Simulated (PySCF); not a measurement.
# C$_{7}$H$_{4}$F$_{2}$: excited-state calculation

C$_{7}$H$_{4}$F$_{2}$ (1,1-difluoro-cyclopropabenzene), SMILES FC1(F)c2ccccc21, computed with TDA PBE0/def2-SVPD, vertical, gas phase, core orbitals frozen in the response (PySCF 2.14.0).

Some settings of this run were made unusual or wrong on purpose. The geometry comes from this level: GFN2-xTB.

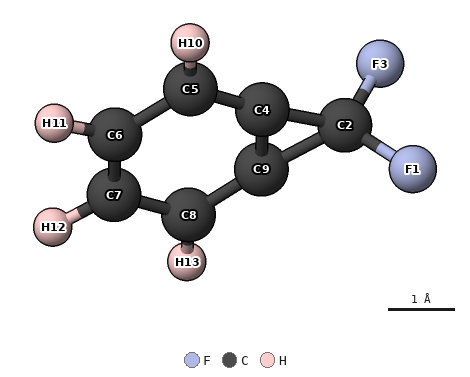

The input geometry (ball-and-stick view, seen at a tilt; atoms are numbered from 1 in the order of the input).

### The input
```
{"job": {"kind": "uv", "xc": "PBE0", "basis": "def2-SVPD", "nstates": 6, "ntriplets": 2, "tda": true, "scf": {"conv": 0.1, "max_cycle": 52}}, "charge": 0, "multiplicity": 1}
F      2.871095    -0.237794     1.089391
C      2.074150    -0.097002     0.005386
F      2.889575    -0.030501    -1.071951
C      0.812744     0.652696     0.066509
C     -0.280850     1.469960     0.137449
C     -1.485617     0.763076     0.058987
C     -1.549973    -0.621256    -0.073870
C     -0.415768    -1.437739    -0.142034
C      0.748701    -0.725432    -0.066215
H     -0.249197     2.542540     0.243110
H     -2.412672     1.315460     0.104183
H     -2.524457    -1.084142    -0.126324
H     -0.482120    -2.509380    -0.242349
```

The first line tells a small driver script what to run in PySCF; the rest is the geometry in Å.

Launch command:
```bash
OMP_NUM_THREADS=1 python <driver script> task.json out
```

### Output
```
final grid: 123152 points
cycle   1  E = -467.8296856217  dE =  1.839e+00  |g| = 6.737e-01  |ddm| = 9.464e+00
cycle   2  E = -467.7545728068  dE =  7.511e-02  |g| = 9.613e-01  |ddm| = 3.285e+00
cycle   3  E = -467.9151262897  dE = -1.606e-01  |g| = 7.104e-02  |ddm| = 1.669e+00
cycle   4  E = -467.9157729041  dE = -6.466e-04  |g| = 5.089e-02  |ddm| = 3.293e-01
converged SCF energy = -467.9157729041

Static polarisability (au): isotropic 75.999, principal 49.286 81.484 97.226

Singlet excitations
state   eV       nm        f      main configurations
  1   5.5637    222.8   0.02335   H->L 0.64, H-1->L+1 0.35
  2   6.1133    202.8   0.00533   H-2->L 0.99
  3   6.3074    196.6   0.00000   H-3->L 0.96
  4   6.4357    192.7   0.03203   H-1->L 0.58, H->L+1 0.39
  5   6.6225    187.2   0.00000   H-2->L+1 0.96
  6   6.9272    179.0   0.00569   H-3->L+1 0.98

Triplet excitations (Tamm-Dancoff, eV): 4.0832 4.6854
```

### Outcome

```csv
quantity,value
outcome,converged
total energy,−467.915773 hartree
HOMO,−8.21 eV
LUMO,−1.44 eV
dipole moment,3.95 D
mean polarisability,76.00 a.u.
lowest singlet excitation,5.56 eV
hardware,"1 CPU thread, shared host"
wall time,23 s
peak memory,0.88 GiB
```

### Diagnosis

Some settings of this run were drawn to be unusual or wrong. It converged; results that depend on the unusual settings are not reference values.

Hardware used: one thread of Intel Xeon Platinum 8488C. The machine was shared with other jobs.
